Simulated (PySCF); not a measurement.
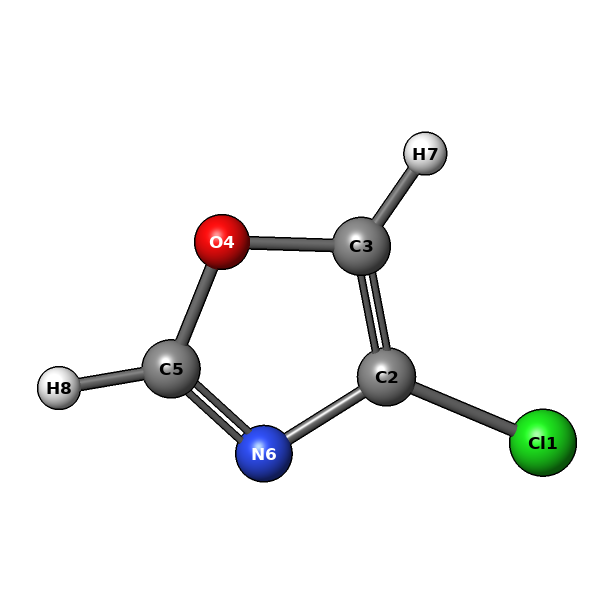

The computed structure is the end point of a PBE0-D3(BJ)/def2-SVP optimisation. No frequency run is at hand to confirm it as a minimum. Method: B3LYP/pcJ-1 indirect spin-spin coupling, non-relativistic, gas phase (PySCF 2.14.0). Isotopes: 13C, 1H, 15N, 17O.

Give the spin–spin coupling constants of these pairs, with the number of bonds between them: C2/C3, C2/O4, C2/H7, C2/C5, C3/C5, C3/N6, O4/H8, O4/H7, C2/H8, C5/H7.

| pair | bonds apart | J (Hz) |
| --- | --- | --- |
| C2, C3 | 1 | 96.4 |
| C2, O4 | 2 | −3.5 |
| C2, H7 | 2 | 14.2 |
| C2, C5 | 2 | 0.7 |
| C3, C5 | 2 | 4.4 |
| C3, N6 | 2 | 1.3 |
| O4, H8 | 2 | −26.8 |
| O4, H7 | 2 | −21.2 |
| C2, H8 | 3 | 12.0 |
| C5, H7 | 3 | 9.3 |

Run time: the B3LYP/pcJ-1 indirect spin-spin coupling run behind this (8 atoms in its input) needed 23 s of wall time on one thread (processor not recorded).
